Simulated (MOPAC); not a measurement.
## Geometry relaxation of GeF5 (charge −1)

GeF5, charge −1, SMILES [F][Ge-]([F])([F])([F])[F], computed with PM3, closed shell, COSMO solvent dmf (MOPAC 23.2.5).

The atoms were displaced at random from an optimised geometry.

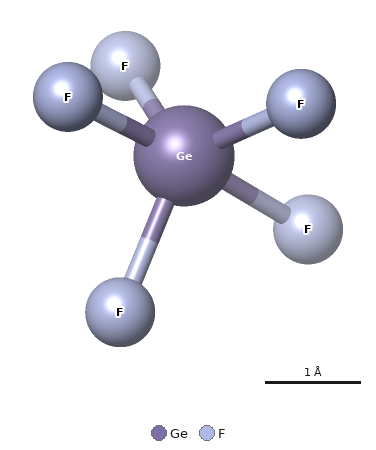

Fig. 1: The structure as given in the input (ball-and-stick view, seen at a tilt). Sticks mark near contacts. Bond lengths as drawn: F–Ge 1.69 to 1.84 Å.

**Input (mopac_ase.py)**
```python
from ase.calculators.mopac import MOPAC
from ase.optimize import BFGS
from ase import Atoms

atoms = Atoms(
    ['Ge', 'F', 'F', 'F', 'F', 'F'],
    positions=[
        [0.043026, 0.034374, -0.003002],
        [-0.017111, 0.038005, 1.840772],
        [-0.007468, -0.026963, -1.724057],
        [1.734145, -0.021903, -0.066004],
        [-0.846785, 1.506770, 0.001105],
        [-0.939157, -1.486589, -0.010524],
    ],
)
mopac = MOPAC(label="job", method="PM3", task="1SCF GRADIENTS EPS=37.2 AUX(PRECISION=6) THREADS=1", charge=-1)
atoms.calc = mopac
opt = BFGS(atoms, trajectory="opt.traj")
done = opt.run(fmax=0.05, steps=80)
print("converged:", done)
epot = atoms.get_potential_energy()
print("E =", round(epot, 6), "eV")
print("forces (eV/A):")
for sym, f in zip(atoms.get_chemical_symbols(), atoms.get_forces()):
    print(f"{sym:2s} {f[0]:10.5f} {f[1]:10.5f} {f[2]:10.5f}")
print("dipole (e A):", atoms.get_dipole_moment().round(4))
homo, lumo = mopac.get_homo_lumo_levels()
print(f"HOMO {homo:.3f} eV, LUMO {lumo:.3f} eV, gap {lumo - homo:.3f} eV")
print("heat of formation (kcal/mol): %.4f" % (mopac.get_final_heat_of_formation() / 0.0433641153))
print("final positions (A):")
for atom in atoms:
    print(f"{atom.symbol:2s} {atom.x:11.6f} {atom.y:11.6f} {atom.z:11.6f}")
```

Machine: 1 thread of Arm Neoverse V2, 24 GiB of memory available, shared host.

Command:
```bash
export ASE_MOPAC_COMMAND="mopac PREFIX.mop > /dev/null 2>&1"
python mopac_ase.py
```

**Output**
```
Step          Energy          fmax
BFGS:    0       -20.019588        3.963851
BFGS:    1       -20.217429        0.475158
BFGS:    2       -20.222882        0.278585
BFGS:    3       -20.226795        0.231478
BFGS:    4       -20.229102        0.195463
BFGS:    5       -20.233509        0.276510
BFGS:    6       -20.237067        0.235559
BFGS:    7       -20.238630        0.109042
BFGS:    8       -20.239115        0.038592
converged: True
E = -20.239115 eV
forces (eV/A):
Ge    0.00622   -0.01931    0.00362
F    -0.00640    0.00019    0.02198
F    -0.00811    0.00711   -0.02596
F    -0.01663    0.00007    0.00087
F     0.00862   -0.02270   -0.00536
F     0.01630    0.03464    0.00486
dipole (e A): [-0.009   0.005   0.0021]
HOMO -13.191 eV, LUMO 0.706 eV, gap 13.897 eV
heat of formation (kcal/mol): -466.7250
final positions (A):
Ge   -0.007866    0.008223    0.006885
F     0.016594    0.018963    1.774347
F    -0.012772   -0.015718   -1.760748
F     1.731776   -0.023044   -0.008446
F    -0.846133    1.531938    0.001019
F    -0.914948   -1.476666    0.025232
```

**Trajectory as extended XYZ (Å, eV, eV/Å), 9 frames, from step=0 to step=8**
```
6
Properties=species:S:1:pos:R:3:forces:R:3 step=0 energy=-20.01959
Ge    0.0430    0.0344   -0.0030   -2.1971  -1.8325   2.7435
F    -0.0171    0.0380    1.8408    0.1596  -0.1005  -1.8326
F    -0.0075   -0.0270   -1.7241   -0.0615  -0.0229  -1.3406
F     1.7341   -0.0219   -0.0660    1.2427  -0.0030   0.2085
F    -0.8468    1.5068    0.0011   -0.1711   0.4874   0.0386
F    -0.9392   -1.4866   -0.0105    1.0274   1.4715   0.1825
6
Properties=species:S:1:pos:R:3:forces:R:3 step=1 energy=-20.21743
Ge    0.0116    0.0082    0.0362   -0.0430  -0.2615  -0.0609
F    -0.0148    0.0366    1.8146    0.1295  -0.0735  -0.4512
F    -0.0083   -0.0273   -1.7432   -0.0111   0.0421   0.1647
F     1.7519   -0.0219   -0.0630   -0.2311   0.0044   0.2187
F    -0.8492    1.5137    0.0017   -0.0123   0.1168  -0.0009
F    -0.9245   -1.4656   -0.0079    0.1679   0.1717   0.1296
6
Properties=species:S:1:pos:R:3:forces:R:3 step=2 energy=-20.22288
Ge    0.0104    0.0038    0.0360   -0.0356   0.0618  -0.1639
F    -0.0128    0.0354    1.8073    0.1164  -0.0627  -0.2452
F    -0.0085   -0.0267   -1.7411   -0.0116   0.0410   0.0999
F     1.7488   -0.0219   -0.0597   -0.1467  -0.0038   0.1966
F    -0.8495    1.5156    0.0017    0.0443   0.0054  -0.0004
F    -0.9217   -1.4626   -0.0059    0.0333  -0.0418   0.1129
6
Properties=species:S:1:pos:R:3:forces:R:3 step=3 energy=-20.22679
Ge    0.0084    0.0028    0.0326   -0.0525   0.1639  -0.1548
F    -0.0090    0.0333    1.7974    0.0936  -0.0505  -0.0348
F    -0.0089   -0.0254   -1.7380   -0.0132   0.0354  -0.0660
F     1.7440   -0.0219   -0.0532   -0.0187  -0.0074   0.1613
F    -0.8485    1.5168    0.0017    0.0338   0.0113  -0.0016
F    -0.9193   -1.4619   -0.0022   -0.0430  -0.1527   0.0959
6
Properties=species:S:1:pos:R:3:forces:R:3 step=4 energy=-20.22910
Ge    0.0058    0.0041    0.0278   -0.0625   0.1085  -0.0989
F    -0.0045    0.0309    1.7895    0.0720  -0.0400   0.0841
F    -0.0095   -0.0238   -1.7374   -0.0133   0.0291  -0.1928
F     1.7404   -0.0221   -0.0455    0.0524  -0.0066   0.1287
F    -0.8475    1.5183    0.0016    0.0009   0.0561  -0.0028
F    -0.9181   -1.4637    0.0024   -0.0496  -0.1471   0.0818
6
Properties=species:S:1:pos:R:3:forces:R:3 step=5 energy=-20.23351
Ge    0.0012    0.0064    0.0203   -0.0501   0.0073  -0.0199
F     0.0026    0.0270    1.7809    0.0428  -0.0269   0.1558
F    -0.0104   -0.0212   -1.7408   -0.0120   0.0196  -0.2756
F     1.7368   -0.0224   -0.0334    0.0734  -0.0044   0.0839
F    -0.8465    1.5220    0.0015   -0.0287   0.0871  -0.0035
F    -0.9170   -1.4680    0.0097   -0.0255  -0.0827   0.0592
6
Properties=species:S:1:pos:R:3:forces:R:3 step=6 energy=-20.23707
Ge   -0.0044    0.0086    0.0116   -0.0206  -0.0763   0.0289
F     0.0112    0.0221    1.7739    0.0131  -0.0115   0.1477
F    -0.0116   -0.0180   -1.7493   -0.0101   0.0109  -0.2351
F     1.7335   -0.0228   -0.0183    0.0346  -0.0001   0.0342
F    -0.8460    1.5277    0.0013   -0.0307   0.0650  -0.0041
F    -0.9160   -1.4739    0.0190    0.0136   0.0120   0.0284
6
Properties=species:S:1:pos:R:3:forces:R:3 step=7 energy=-20.23863
Ge   -0.0078    0.0089    0.0068    0.0053  -0.0632   0.0320
F     0.0164    0.0191    1.7724   -0.0058  -0.0008   0.0719
F    -0.0125   -0.0160   -1.7578   -0.0089   0.0063  -0.1085
F     1.7319   -0.0230   -0.0090   -0.0119   0.0010   0.0030
F    -0.8461    1.5317    0.0011   -0.0053   0.0032  -0.0052
F    -0.9152   -1.4770    0.0248    0.0265   0.0534   0.0069
6
Properties=species:S:1:pos:R:3:forces:R:3 step=8 energy=-20.23912
Ge   -0.0079    0.0082    0.0069    0.0062  -0.0193   0.0036
F     0.0166    0.0190    1.7743   -0.0064   0.0002   0.0220
F    -0.0128   -0.0157   -1.7607   -0.0081   0.0071  -0.0260
F     1.7318   -0.0230   -0.0084   -0.0166   0.0001   0.0009
F    -0.8461    1.5319    0.0010    0.0086  -0.0227  -0.0054
F    -0.9149   -1.4767    0.0252    0.0163   0.0346   0.0049
```

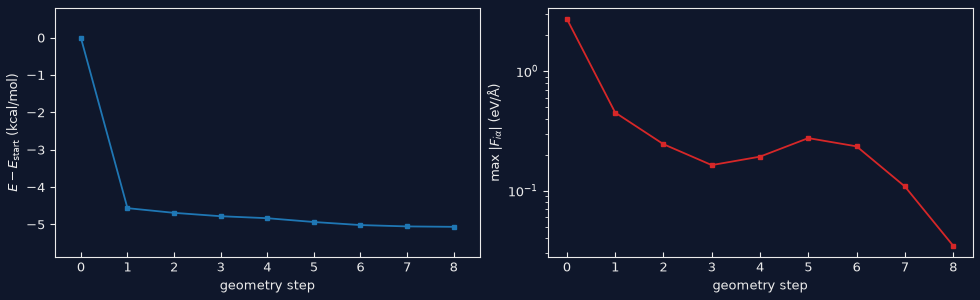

Fig. 2: Progress of the relaxation, step by step (steps are counted from 0).

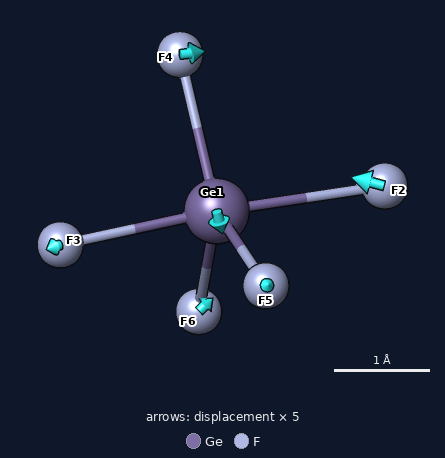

Fig. 3: The starting structure with the displacements as teal arrows, magnified 5 times (ball-and-stick view, seen at a tilt). The two geometries are laid on each other by the best rigid fit. The largest move after the best rigid fit is that of F2, 0.077 Å. By element the largest moves are F 0.077 Å, Ge 0.058 Å. Among the contacts that change: Ge1–F2 1.845 → 1.768 Å, Ge1–F6 1.811 → 1.740 Å, Ge1–F4 1.693 → 1.740 Å, Ge1–F3 1.723 → 1.768 Å. Among the angles that change: F2–Ge1–F4 94.0° → 89.7°, F5–Ge1–F6 116.0° → 119.8°, F2–Ge1–F3 176.0° → 179.2°. Over 8 geometry steps the energy falls by 5.06 kcal/mol. Largest force component: 2.7 eV/Å at the start, 0.035 eV/Å at the end. (Atoms are counted from 1 in the order of the input.)

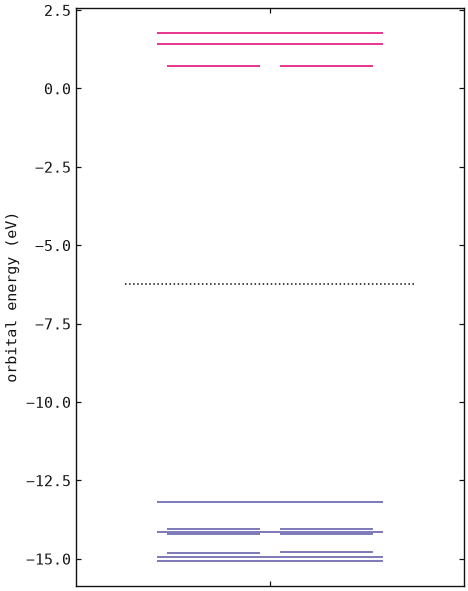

Fig. 4: Orbital energies near the frontier; the dotted line parts filled from empty levels, and levels within 0.02 eV of each other stand side by side. Highest filled −13.19 eV, lowest empty 0.71 eV, 13.90 eV apart.

**Summary**

```tsv
quantity	value
outcome	converged
total energy	−84.516730 hartree
dispersion energy	0.000000 hartree
heat of formation	−466.73 kcal/mol
basis functions	24
largest force	0.039 eV/Å
HOMO	−13.19 eV
LUMO	0.71 eV
wall time	0.83 s
peak memory	0.11 GiB
```

**Notes**

MOPAC's energies along a path are heats of formation.
